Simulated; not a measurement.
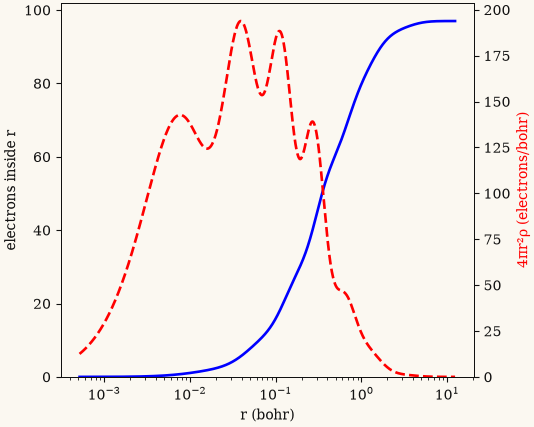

The neutral berkelium atom in the configuration [Rn] 5f8 6d1 7s2. The calculation used the in-house radial solver at this level: scalar-relativistic Kohn-Sham, PBE, spin-unpolarised, spherical densities, finite nucleus.

The plot shows the number of electrons inside radius r (solid) and the radial density 4πr²ρ (dashed).

What does the plot show?

The count levels off at 97 electrons. Half of them lie within 0.334 bohr, 90 % within 1.43 bohr and 99 % within 4.07 bohr. The radial density has minima at 0.0159, 0.0691 and 0.192 bohr, where the count stands at 1.8, 10.8 and 30.2; these part the shells that the density resolves.

The run behind this took 0.15 s of wall time on one thread (processor not recorded).
